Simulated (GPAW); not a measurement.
## Work function of 1T-CrSTe monolayer at several levels

How far do functional and basis move the work function of 1T-CrSTe monolayer?

Method: GPAW, PAW setups; layer in a repeated cell with vacuum, relaxation of atoms and in-plane cell, in the first sound run; inputs show where later runs differ, in GPAW 26.7.0.

### 1. The structure

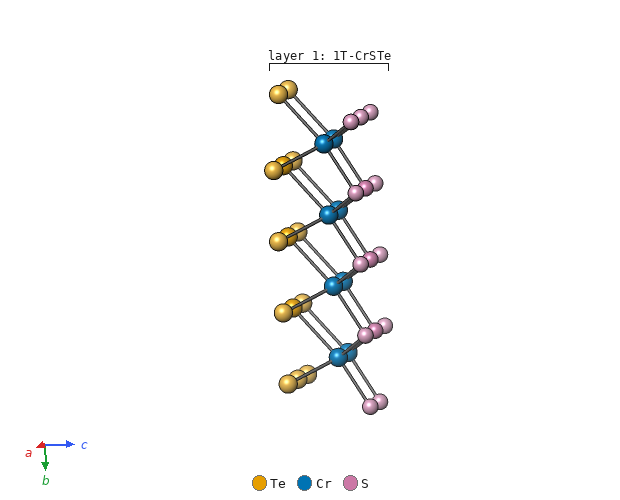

The cell as given, from the side, with the c axis across the page (tellurium orange, chromium blue, sulfur pink). 1×3×1 cells are drawn. Some periodic images of atoms are drawn too.

The cell holds 3 atoms: 1 Te, 1 Cr and 1 S. Cell: a = 3.365 Å, b = 3.365 Å, c = 21.074 Å, α = 90.0°, β = 90.0°, γ = 120.0°. Vacuum lies along c.

### 2. Relaxing the atoms

Forces are removed first; all later runs use this geometry.

File run.py:

```python
import json
import numpy as np
from ase import Atoms
from ase.filters import FrechetCellFilter
from ase.optimize import BFGS
from gpaw import GPAW, PW

slab = Atoms(
    ['Te', 'Cr', 'S'],
    positions=[
        [1.68250, 0.97139, 9.00000],
        [0.00000, 0.00000, 10.80372],
        [-0.00000, 1.94278, 12.07361]],
    cell=[[3.365, 0.0, 0.0], [-1.6825, 2.91418, 0.0], [0.0, 0.0, 21.0736]],
    pbc=[True, True, True],
    magmoms=[0.0, 3.0, 0.0])

slab.calc = GPAW(mode=PW(600), xc='PBE', kpts={'size': (9, 9, 1), 'gamma': True},
                 occupations={'name': 'fermi-dirac', 'width': 0.05}, nbands='160%',
                 convergence={'density': 1e-05}, maxiter=200,
                 symmetry={'tolerance': 1e-3}, txt='slab.txt')
result = {}
# The in-plane cell is free; stress needs a cell that repeats along all three vectors
path = []
opt = BFGS(FrechetCellFilter(slab, mask=[1, 1, 0, 0, 0, 1]), maxstep=0.2)
opt.attach(lambda: path.append((slab.get_potential_energy(), slab.positions.tolist(), slab.get_forces().tolist())))
result['relaxed'] = bool(opt.run(fmax=0.02, steps=45))
result['path'] = path
result['cell'] = slab.cell.tolist()
print('in-plane lattice', slab.cell.cellpar().round(4)[[0, 1, 5]])
energy = slab.get_potential_energy()
fermi = slab.calc.get_fermi_level()
v = slab.calc.get_electrostatic_potential().mean((0, 1)) - fermi
n = slab.calc.get_pseudo_density().mean((0, 1))
L = slab.cell[2, 2]
z = np.arange(len(v)) * L / len(v)
low, high = slab.positions[:, 2].min(), slab.positions[:, 2].max()
below, above = np.interp([low - 6.8, high + 6.8], z, v)
slopes = [np.interp(x, z, np.gradient(v, z)) for x in (low - 6.8, high + 6.8)]
eps = np.array([[slab.calc.get_eigenvalues(k, s) for k in range(len(slab.calc.get_ibz_k_points()))]
                for s in range(slab.calc.get_number_of_spins())]) - fermi
top, bottom = eps[eps < 0].max(), eps[eps > 0].min()
dipole = slab.get_dipole_moment()[2]
print(f'energy {energy:.4f} eV, Fermi level {fermi:.4f} eV, dipole {dipole:.5f} e A')
print(f'potential 6.8 A off the faces, from the Fermi level: lower {below:.4f} eV, upper {above:.4f} eV')
print(f'slope of the potential there: lower {slopes[0]:.5f}, upper {slopes[1]:.5f} eV/A')
print(f'nearest levels on the mesh: {top:.4f} and {bottom:.4f} eV')
print('magnetic moment', round(slab.get_magnetic_moment(), 3))
result.update(energy=energy, fermi=fermi, dipole=dipole, below=below, above=above, slopes=slopes, edges=[top, bottom],
              z=z.tolist(), v=v.tolist(), n=n.tolist(), positions=slab.positions.tolist(),
              forces=slab.get_forces(apply_constraint=False).tolist(), moments=slab.get_magnetic_moments().tolist())
json.dump(result, open('result.json', 'w'))
```

Command:

```console
$ OMP_NUM_THREADS=1 OPENBLAS_NUM_THREADS=1 python run.py
```

What it wrote:

```text
Step          Energy          fmax
BFGS:    0      -17.826568        1.332899
BFGS:    1      -17.879205        0.967858
BFGS:    2      -17.961774        0.264361
BFGS:    3      -17.965881        0.176994
BFGS:    4      -17.968444        0.130745
BFGS:    5      -17.969594        0.088791
BFGS:    6      -17.970080        0.069976
BFGS:    7      -17.970389        0.084824
BFGS:    8      -17.970886        0.089249
BFGS:    9      -17.971580        0.079394
BFGS:   10      -17.972146        0.048802
BFGS:   11      -17.972340        0.011767
in-plane lattice [  3.4667   3.4667 120.    ]
energy -17.9662 eV, Fermi level -1.7473 eV, dipole -0.06749 e A
potential 6.8 A off the faces, from the Fermi level: lower 5.0838 eV, upper 5.3271 eV
slope of the potential there: lower -0.05548, upper -0.05556 eV/A
nearest levels on the mesh: -0.0252 and 0.1156 eV
magnetic moment 2.509
```

Wall time 8 min (1 thread of Arm Neoverse V2, shared host); peak memory 0.52 GiB.

Numbers from this step:

* dipole along the normal: -0.06749 e·Å
* levels nearest the Fermi level on the mesh: -0.02522, 0.1156 eV from the Fermi level
* site moments: -0.09826, 2.507, -0.09012 μB
* sum of the site moments: 2.319 μB

Table of electrostatic potential energy of an electron (without an applied field's), less the Fermi level, planar mean by z:

| z (Å) | electrostatic potential energy of an electron (without an applied field's), less the Fermi level, planar mean (eV) |
| --- | --- |
| 0 | 5.20 |
| 2 | 5.09 |
| 4 | 4.98 |
| 6 | 4.85 |
| 8 | 0.0865 |
| 10 | -2.10 |
| 12 | -15.7 |
| 14 | 5.50 |
| 16 | 5.48 |
| 18 | 5.37 |
| 20 | 5.26 |

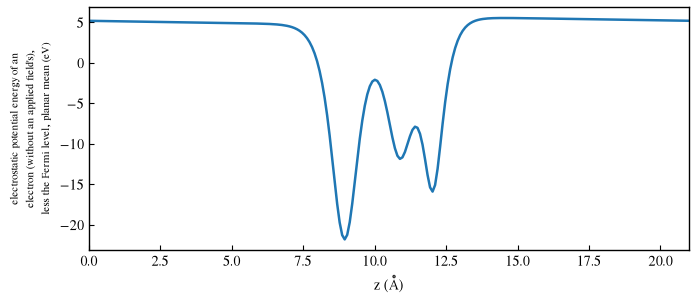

Electrostatic potential energy of an electron (without an applied field's), less the Fermi level, planar mean, plotted against z.

The pseudo valence density, planar mean oscillates, so the rows of the table below give means over windows of 2 Å about each position, cut where the curve ends. Its maxima inside the range that stand out by 2 % of the span (Å: e/Å³): 8.4: 0.311, 9.5: 0.347, 10.9: 0.505, 11.6: 0.487, 12.3: 0.368. Its minima: 9.0: 0.102, 10.0: 0.262, 11.2: 0.475, 12.1: 0.354.

Pseudo valence density, planar mean against z; means over each step:

| z (Å) | pseudo valence density, planar mean (e/Å³) |
| --- | --- |
| 4 | 7.8e-6 |
| 6 | 0.00228 |
| 8 | 0.146 |
| 10 | 0.319 |
| 12 | 0.378 |
| 14 | 0.0193 |
| 16 | 3.8e-5 |

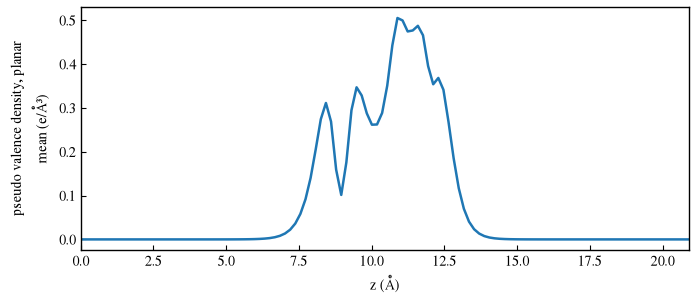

Pseudo valence density, planar mean against z.

Site moment by atom:

| atom | site moment (μB) |
| --- | --- |
| Te1 | -0.10 |
| Cr2 | 2.51 |
| S3 | -0.09 |

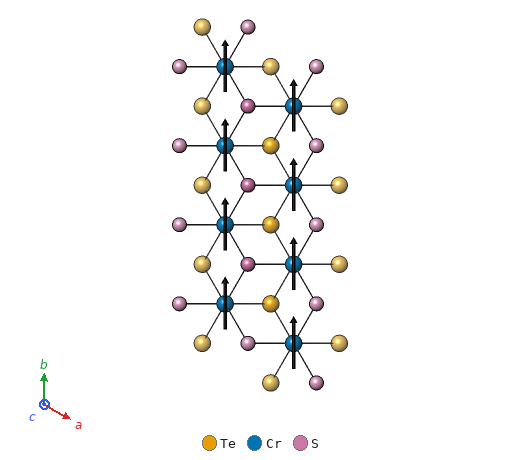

Site moment as arrows, the longest 2.51 μB. Up and down stand for the sign. Arrows give size and sign along the axis of quantisation, drawn up and down the page. 1×3×1 cells are drawn. Some periodic images of atoms are drawn too.

The relaxation lowered the energy of the cell by 0.147 eV (energies extrapolated to zero smearing; the optimiser's log prints free energies). The largest force left on a free atom is 0.012 eV/Å.

### 3. Plane waves, PBE

The work function is the vacuum plateau of the electrostatic potential less the Fermi level; a dipole layer lets the two faces have plateaus of their own.

This step: GPAW, PAW setups; slab in vacuum (GPAW 26.7.0).

Edit run.py of step 2 so:

```diff
@@ -3,4 +3,2 @@
 from ase import Atoms
-from ase.filters import FrechetCellFilter
-from ase.optimize import BFGS
 from gpaw import GPAW, PW
@@ -10,22 +8,15 @@
     positions=[
-        [1.68250, 0.97139, 9.00000],
-        [0.00000, 0.00000, 10.80372],
-        [-0.00000, 1.94278, 12.07361]],
-    cell=[[3.365, 0.0, 0.0], [-1.6825, 2.91418, 0.0], [0.0, 0.0, 21.0736]],
-    pbc=[True, True, True],
+        [1.73337, 1.00076, 9.00000],
+        [-0.00000, -0.00000, 10.92807],
+        [-0.00000, 2.00152, 12.09155]],
+    cell=[[3.46674, -0.0, 0.0], [-1.73337, 3.00229, 0.0], [0.0, 0.0, 21.0915]],
+    pbc=[True, True, False],
     magmoms=[0.0, 3.0, 0.0])
 
-slab.calc = GPAW(mode=PW(600), xc='PBE', kpts={'size': (9, 9, 1), 'gamma': True},
+slab.calc = GPAW(mode=PW(400), xc='PBE', kpts={'size': (9, 9, 1), 'gamma': True},
                  occupations={'name': 'fermi-dirac', 'width': 0.05}, nbands='160%',
                  convergence={'density': 1e-05}, maxiter=200,
+                 poissonsolver={'dipolelayer': 'xy'},
                  symmetry={'tolerance': 1e-3}, txt='slab.txt')
 result = {}
-# The in-plane cell is free; stress needs a cell that repeats along all three vectors
-path = []
-opt = BFGS(FrechetCellFilter(slab, mask=[1, 1, 0, 0, 0, 1]), maxstep=0.2)
-opt.attach(lambda: path.append((slab.get_potential_energy(), slab.positions.tolist(), slab.get_forces().tolist())))
-result['relaxed'] = bool(opt.run(fmax=0.02, steps=45))
-result['path'] = path
-result['cell'] = slab.cell.tolist()
-print('in-plane lattice', slab.cell.cellpar().round(4)[[0, 1, 5]])
 energy = slab.get_potential_energy()
```

What it wrote:

```text
energy -17.9090 eV, Fermi level -1.7567 eV, dipole -0.05019 e A
potential 6.8 A off the faces, from the Fermi level: lower 4.7808 eV, upper 5.6499 eV
slope of the potential there: lower 0.00003, upper -0.00004 eV/A
nearest levels on the mesh: -0.0204 and 0.1170 eV
magnetic moment 2.507
```

Wall time 30 s (1 thread); peak memory 0.23 GiB.

Numbers from this step:

| Quantity | Value |
| --- | --- |
| dipole along the normal | -0.05019 e·Å |
| levels nearest the Fermi level on the mesh | -0.02036, 0.1170 eV from the Fermi level |
| upper work function | 5.650 eV |
| lower work function | 4.781 eV |
| site moments | -0.09823, 2.504, -0.09016 μB |
| sum of the site moments | 2.316 μB |

The electrostatic potential energy of an electron (without an applied field's), less the Fermi level, planar mean by z:

| z (Å) | electrostatic potential energy of an electron (without an applied field's), less the Fermi level, planar mean (eV) |
| --- | --- |
| 0 | 5.22 |
| 1 | 4.78 |
| 2 | 4.78 |
| 3 | 4.78 |
| 4 | 4.78 |
| 5 | 4.78 |
| 6 | 4.77 |
| 7 | 4.53 |
| 8 | 0.613 |
| 9 | -21.6 |
| 10 | -2.20 |
| 11 | -11.7 |
| 12 | -15.3 |
| 13 | 3.12 |
| 14 | 5.54 |
| 15 | 5.65 |
| 16 | 5.65 |
| 17 | 5.65 |
| 18 | 5.65 |
| 19 | 5.65 |
| 20 | 5.65 |

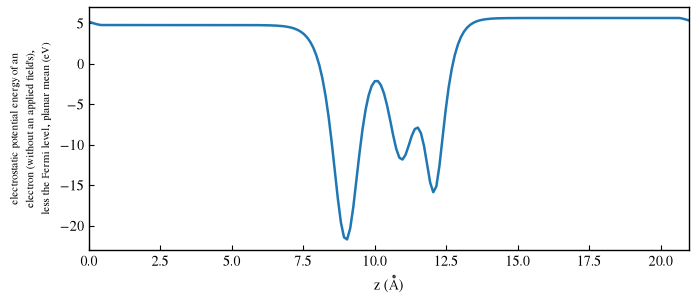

Electrostatic potential energy of an electron (without an applied field's), less the Fermi level, planar mean, plotted against z.

The pseudo valence density, planar mean oscillates, so the rows of the table below give means over windows of 2 Å about each position, cut where the curve ends. Its maxima inside the range that stand out by 2 % of the span (Å: e/Å³): 8.4: 0.301, 9.5: 0.339, 11.0: 0.509, 11.6: 0.487. Its minima: 9.0: 0.106, 10.1: 0.259, 11.4: 0.473.

Pseudo valence density, planar mean against z; means over each step:

| z (Å) | pseudo valence density, planar mean (e/Å³) |
| --- | --- |
| 4 | 7.5e-6 |
| 6 | 0.00211 |
| 8 | 0.143 |
| 10 | 0.310 |
| 12 | 0.386 |
| 14 | 0.0234 |
| 16 | 4.3e-5 |

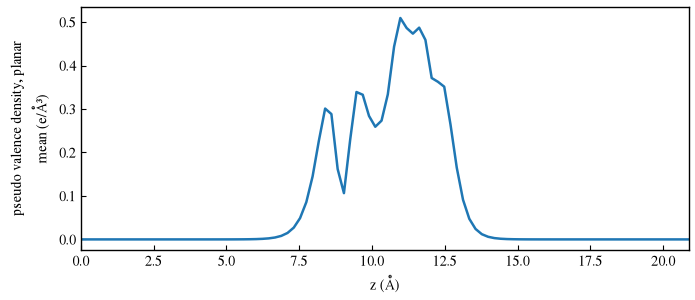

Pseudo valence density, planar mean, plotted against z.

The potential is flat to 3.7e-5 eV/Å where it is read, so the vacuum is wide enough.

### 4. OptPBE vdW: xc = "optPBE-vdW"

The same geometry under optPBE-vdW, to see how far the functional moves the levels against the vacuum (the van der Waals functionals take revPBE setups).

Edit run.py of step 3 so:

```diff
@@ -15,3 +15,3 @@
 
-slab.calc = GPAW(mode=PW(400), xc='PBE', kpts={'size': (9, 9, 1), 'gamma': True},
+slab.calc = GPAW(mode=PW(400), xc='optPBE-vdW', kpts={'size': (9, 9, 1), 'gamma': True},
                  occupations={'name': 'fermi-dirac', 'width': 0.05}, nbands='160%',
```

What it wrote:

```text
energy -46.8948 eV, Fermi level -1.9209 eV, dipole -0.05081 e A
potential 6.8 A off the faces, from the Fermi level: lower 4.9896 eV, upper 5.8694 eV
slope of the potential there: lower 0.00003, upper -0.00004 eV/A
nearest levels on the mesh: -0.0373 and 0.1094 eV
magnetic moment 2.496
```

Elapsed: 37 s, on 1 thread; peak memory 0.36 GiB.

This step gave:

* dipole along the normal: -0.05081 e·Å
* levels nearest the Fermi level on the mesh: -0.03734, 0.1094 eV from the Fermi level
* upper work function: 5.869 eV
* lower work function: 4.990 eV
* site moments: -0.09941, 2.499, -0.08625 μB
* sum of the site moments: 2.313 μB

Electrostatic potential energy of an electron (without an applied field's), less the Fermi level, planar mean against z:

| z (Å) | electrostatic potential energy of an electron (without an applied field's), less the Fermi level, planar mean (eV) |
| --- | --- |
| 0 | 5.43 |
| 2 | 4.99 |
| 4 | 4.99 |
| 6 | 4.97 |
| 8 | 0.689 |
| 10 | -2.22 |
| 12 | -15.2 |
| 14 | 5.74 |
| 16 | 5.87 |
| 18 | 5.87 |
| 20 | 5.87 |

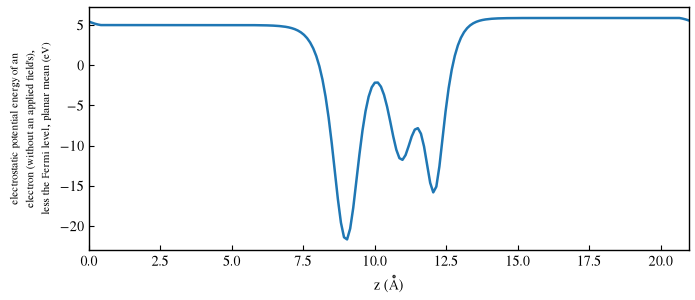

Electrostatic potential energy of an electron (without an applied field's), less the Fermi level, planar mean against z.

The pseudo valence density, planar mean oscillates, so the rows of the table below give means over windows of 2 Å about each position, cut where the curve ends. Its maxima inside the range that stand out by 2 % of the span (Å: e/Å³): 8.4: 0.300, 9.5: 0.339, 11.0: 0.512, 11.6: 0.487. Its minima: 9.0: 0.107, 10.1: 0.258, 11.4: 0.473.

The pseudo valence density, planar mean by z; means over each step:

| z (Å) | pseudo valence density, planar mean (e/Å³) |
| --- | --- |
| 4 | 1.1e-5 |
| 6 | 0.00228 |
| 8 | 0.143 |
| 10 | 0.310 |
| 12 | 0.386 |
| 14 | 0.0236 |
| 16 | 5.8e-5 |
| 18 | 0 |

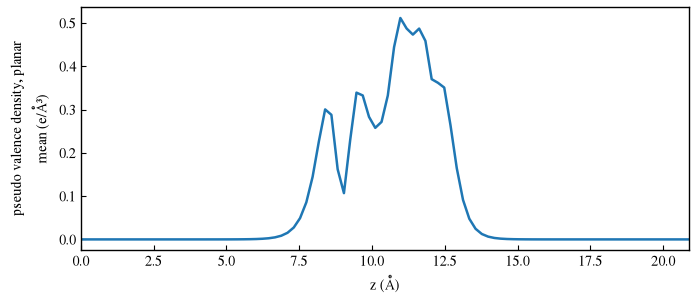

Pseudo valence density, planar mean, plotted against z.

Force by atom:

| atom | x (eV/Å) | y (eV/Å) | z (eV/Å) | size |
| --- | --- | --- | --- | --- |
| Te1 | 0.000 | 0.000 | -0.238 | 0.238 |
| Cr2 | 0.000 | 0.000 | -0.032 | 0.032 |
| S3 | 0.000 | 0.000 | 0.270 | 0.270 |

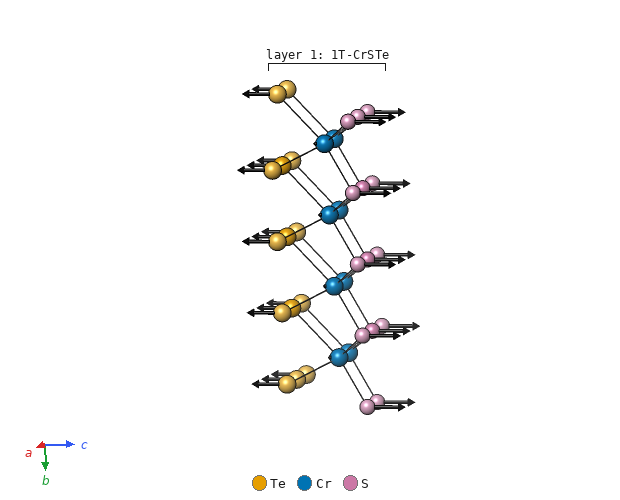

Force as arrows, the longest 0.270 eV/Å. 1×3×1 cells are drawn. Some periodic images of atoms are drawn too.

The upper face's work function is 5.869 eV, against 5.650 eV in the first plane-wave PBE run at this geometry.

### 5. Self-consistent run: xc = "vdW-DF2"

The same geometry under vdW-DF2, to see how far the functional moves the levels against the vacuum (the van der Waals functionals take revPBE setups).

Edit run.py of step 4 so:

```diff
@@ -15,3 +15,3 @@
 
-slab.calc = GPAW(mode=PW(400), xc='optPBE-vdW', kpts={'size': (9, 9, 1), 'gamma': True},
+slab.calc = GPAW(mode=PW(400), xc='vdW-DF2', kpts={'size': (9, 9, 1), 'gamma': True},
                  occupations={'name': 'fermi-dirac', 'width': 0.05}, nbands='160%',
```

What it wrote:

```text
energy -192.8722 eV, Fermi level -1.9940 eV, dipole -0.05215 e A
potential 6.8 A off the faces, from the Fermi level: lower 5.1028 eV, upper 6.0059 eV
slope of the potential there: lower 0.00002, upper -0.00003 eV/A
nearest levels on the mesh: -0.0110 and 0.0582 eV
magnetic moment 2.446
```

Elapsed: 37 s, on 1 thread; peak memory 0.36 GiB.

This step gave:

- dipole along the normal: -0.05215 e·Å
- levels nearest the Fermi level on the mesh: -0.01098, 0.05821 eV from the Fermi level
- upper work function: 6.006 eV
- lower work function: 5.103 eV
- site moments: -0.08611, 2.426, -0.06739 μB
- sum of the site moments: 2.272 μB

The electrostatic potential energy of an electron (without an applied field's), less the Fermi level, planar mean by z:

| z (Å) | electrostatic potential energy of an electron (without an applied field's), less the Fermi level, planar mean (eV) |
| --- | --- |
| 0 | 5.55 |
| 2 | 5.10 |
| 4 | 5.10 |
| 6 | 5.08 |
| 8 | 0.663 |
| 10 | -2.40 |
| 12 | -15.2 |
| 14 | 5.88 |
| 16 | 6.01 |
| 18 | 6.01 |
| 20 | 6.01 |

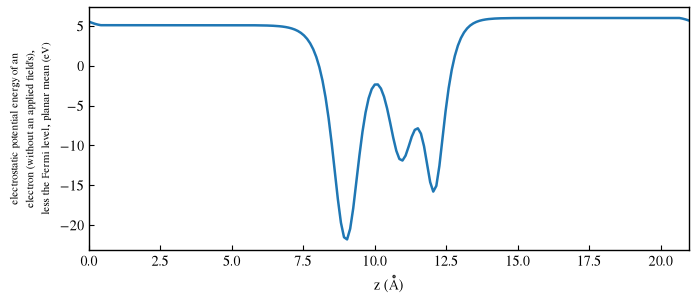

Electrostatic potential energy of an electron (without an applied field's), less the Fermi level, planar mean against z.

The upper face's work function is 6.006 eV, against 5.650 eV in the first plane-wave PBE run at this geometry.

### 6. Self-consistent run: xc = "revPBE"

The same geometry under revPBE, to see how far the functional moves the levels against the vacuum.

Edit run.py of step 5 so:

```diff
@@ -15,3 +15,3 @@
 
-slab.calc = GPAW(mode=PW(400), xc='vdW-DF2', kpts={'size': (9, 9, 1), 'gamma': True},
+slab.calc = GPAW(mode=PW(400), xc='revPBE', kpts={'size': (9, 9, 1), 'gamma': True},
                  occupations={'name': 'fermi-dirac', 'width': 0.05}, nbands='160%',
```

What it wrote:

```text
energy -17.0049 eV, Fermi level -1.6818 eV, dipole -0.05155 e A
potential 6.8 A off the faces, from the Fermi level: lower 4.6896 eV, upper 5.5823 eV
slope of the potential there: lower 0.00003, upper -0.00004 eV/A
nearest levels on the mesh: -0.0286 and 0.1067 eV
magnetic moment 2.533
```

Run time: 29 s. Hardware: 1 thread; peak memory 0.22 GiB.

This step gave:

- dipole along the normal: -0.05155 e·Å
- levels nearest the Fermi level on the mesh: -0.02857, 0.1067 eV from the Fermi level
- upper work function: 5.582 eV
- lower work function: 4.690 eV
- site moments: -0.1017, 2.543, -0.09794 μB
- sum of the site moments: 2.343 μB

The upper face's work function is 5.582 eV, against 5.650 eV in the first plane-wave PBE run at this geometry.

### 7. Self-consistent run: xc = "LDA"

The same geometry under LDA, to see how far the functional moves the levels against the vacuum.

Edit run.py of step 6 so:

```diff
@@ -15,3 +15,3 @@
 
-slab.calc = GPAW(mode=PW(400), xc='revPBE', kpts={'size': (9, 9, 1), 'gamma': True},
+slab.calc = GPAW(mode=PW(400), xc='LDA', kpts={'size': (9, 9, 1), 'gamma': True},
                  occupations={'name': 'fermi-dirac', 'width': 0.05}, nbands='160%',
```

What it wrote:

```text
energy -19.8388 eV, Fermi level -1.9479 eV, dipole -0.04280 e A
potential 6.8 A off the faces, from the Fermi level: lower 5.0153 eV, upper 5.7558 eV
slope of the potential there: lower 0.00003, upper -0.00004 eV/A
nearest levels on the mesh: -0.0043 and 0.0079 eV
magnetic moment 2.38
```

The job ended after 34 s (1 thread; peak memory 0.22 GiB).

Numbers from this step:

- dipole along the normal: -0.04280 e·Å
- levels nearest the Fermi level on the mesh: -0.004272, 0.007914 eV from the Fermi level
- upper work function: 5.756 eV
- lower work function: 5.015 eV
- site moments: -0.09810, 2.363, -0.07274 μB
- sum of the site moments: 2.192 μB

The upper face's work function is 5.756 eV, against 5.650 eV in the first plane-wave PBE run at this geometry.

(Continued in part 2 of 2.)

[Logs are printed without paths, hosts, clocks, repeated set-up lines and the standing remarks that a program may print on its own settings, such as how far it seeks lower states.]

[Hosts, paths, dates, database ids (printed as entryN), source tags and the programs' standing remarks are cut or masked in the printed files.]
